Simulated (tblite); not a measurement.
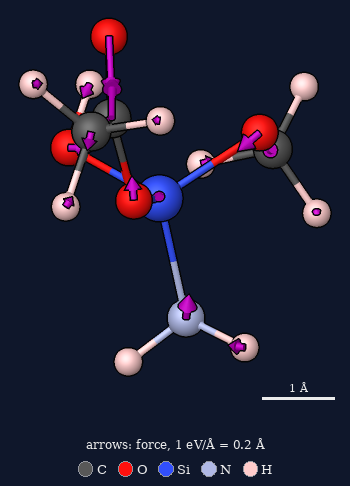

Starting geometry of C3H9NO4Si with the computed forces as purple arrows. Style: ball-and-stick. Shown from a free direction.

Computed with GFN2-xTB geometry optimisation, gas phase (tblite). 

> Is this structure relaxed? If not, where do the atoms go?

It isn't relaxed: the largest force vector, on an O atom, is 4.59 eV/Å. The final displacements follow the starting forces only in part (cosine between the two patterns 0.39). After 188 geometry steps the energy has fallen by 33.3 kcal/mol. The largest move after the best rigid fit is that of an O atom, 2.33 Å. By element the largest moves are O 2.33 Å, H 1.49 Å, C 0.59 Å, N 0.51 Å, Si 0.26 Å. Some distances before and after: O–Si 1.730 → 1.619 Å, O–Si 1.716 → 1.606 Å, N–Si 1.810 → 1.725 Å, C–O 1.390 → 1.315 Å. Bond angles that change, for instance: C–O–Si 104.6° → 125.3°, O–Si–O 114.4° → 98.4°, O–Si–O 104.0° → 112.5°. Groups turn about O–Si by about 155°, O–Si by about 100°, C–C by about 70°.

The GFN2-xTB geometry optimisation behind this (18 atoms in its input) took 2.5 s (wall time) on one thread of Arm Neoverse N1, with a peak memory of 0.18 GiB. The host was shared with other jobs.
